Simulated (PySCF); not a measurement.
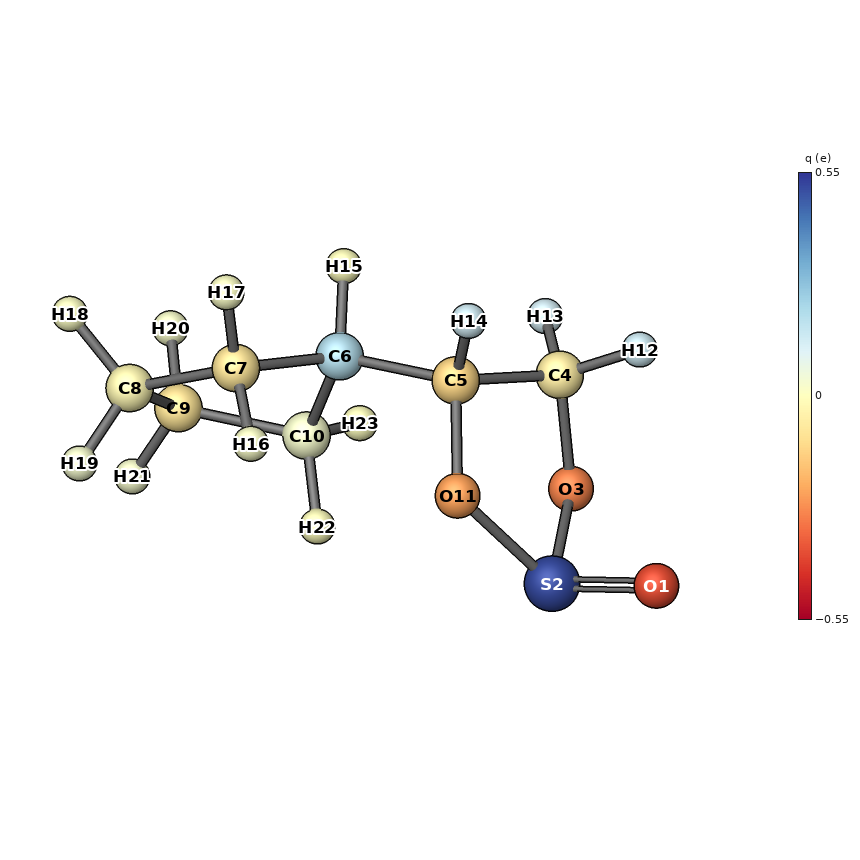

Atoms are coloured by their ESP-fitted charges. Computed geometry: PBE0-D3(BJ)/def2-SVP optimisation. No frequency run is at hand to confirm it as a minimum. Method: PBE0/pcSseg-1 in benzene (IEF-PCM) (PySCF 2.14.0).

List the ESP-fitted charges.

```tsv
atom	value (e)
O1	−0.38
S2	0.51
O3	−0.28
C4	−0.06
C5	−0.13
C6	0.20
C7	−0.08
C8	−0.02
C9	−0.09
C10	0.03
O11	−0.24
H12	0.15
H13	0.13
H14	0.14
H15	0.00
H16	0.02
H17	0.02
H18	0.01
H19	0.03
H20	0.02
H21	0.03
H22	0.00
H23	0.00
```

The PBE0/pcSseg-1 NMR shielding run behind this (23 atoms in its input) took 2.6 min on one thread (processor not recorded).
